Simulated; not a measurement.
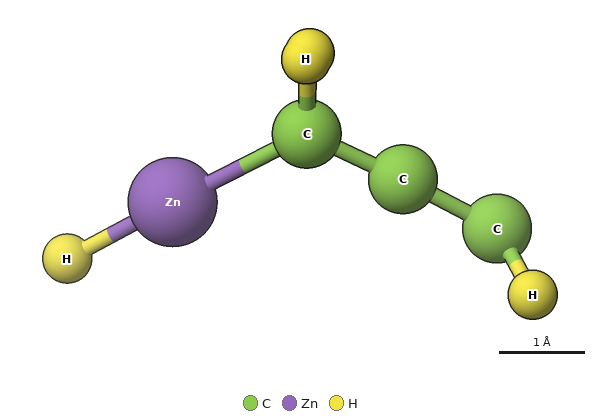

Fig. 1: The structure (ball-and-stick view, seen at a tilt). Sticks mark near contacts.

# Single-point calculation, with input and output: C$_{3}$H$_{4}$Zn

- system: C$_{3}$H$_{4}$Zn
- method: r2SCANh/x2c-SVPall, RKS, dispersion D3(BJ)-ATM, sfX2C

Some settings of this run were made unusual or wrong on purpose.

Output
```
Functional definition: r2SCANh
  name "r2SCANh"
  parameter a = 0.1
  parameter k0 = 0.174
  parameter k1 = 0.065
  parameter a1 = 4.9479
  exchange = (1 - a)*r2scan_x(k0 = k0, k1 = k1, a1 = a1) + a*exact_x
  correlation = r2scan_c
1106 factors; their error is unknown
mean field evaluation 1: about -51891.0706 eV, gradient 5.6e1 eV
mean field evaluation 2: about -51875.8196 eV, gradient 9.7e1 eV
mean field evaluation 4: about -51896.9278 eV, gradient 2.0e1 eV
mean field evaluation 8: about -51898.1230 eV, gradient 2.9e-1 eV
mean field evaluation 16: about -51898.1785 eV, gradient 7.0e-5 eV
mean field -51898.17853061 eV, -1907.2228831512 hartree, gradient 7.0e-5 eV, S^2 0.000000; 0 other end points of the search recorded, 0 dependent functions left out
reference -51898.17854297 eV, -1907.2228836054 hartree; 26, 26 occupied and 72, 72 virtual orbitals, 1106 factors
Total energy: -51898.22116551 eV, -1907.2244499548 hartree
Relativity: scalar
```

This output came from the following input.

The input
```yaml
crystal:
  periodic: [false, false, false]
  atoms:
    - {symbol: C, position_ang: [-0.484500, 1.665700, -0.284000]}
    - {symbol: C, position_ang: [0.232700, 0.589900, -0.102400]}
    - {symbol: C, position_ang: [0.894300, -0.512800, 0.084000]}
    - {symbol: Zn, position_ang: [-0.112400, -2.130600, 0.366600]}
    - {symbol: H, position_ang: [-0.788000, 1.975300, -1.278000]}
    - {symbol: H, position_ang: [2.031900, -0.424300, 0.122600]}
    - {symbol: H, position_ang: [1.981900, -0.474300, 0.072600]}
    - {symbol: H, position_ang: [-0.944100, -3.402800, 0.589100]}
basis:
  gaussian: {orbitals: x2c-SVPall.json}
hamiltonian: {xc: {name: r2SCANh}, dispersion: d3bjatm, pseudopotentials: {relativity: scalar}}
```

Command:
```bash
dft run run.yaml --threads 1 --pin off --max-ram 2610MiB --events-out events.jsonl --progress --plain --runs-dir runs
```

Outcome

```json
{"quantity": "outcome", "value": "converged"}
{"quantity": "total energy", "value": "−1907.224450 hartree"}
{"quantity": "SCF energy", "value": "−1907.222884 hartree"}
{"quantity": "dispersion energy", "value": "−0.001566 hartree"}
{"quantity": "basis functions", "value": "98"}
{"quantity": "SCF solution under orbital rotations", "value": "stable"}
{"quantity": "hardware", "value": "1 thread of Intel Xeon (Sapphire Rapids), 16 GiB of memory available, shared host"}
{"quantity": "wall time", "value": "4.5 s"}
{"quantity": "peak memory", "value": "0.28 GiB"}
```

Diagnosis

Some settings of this run were drawn to be unusual or wrong (geometry set to overlapping atoms (from PBE0-D4/def2-TZVP)). It converged; results that depend on the unusual settings are not reference values.
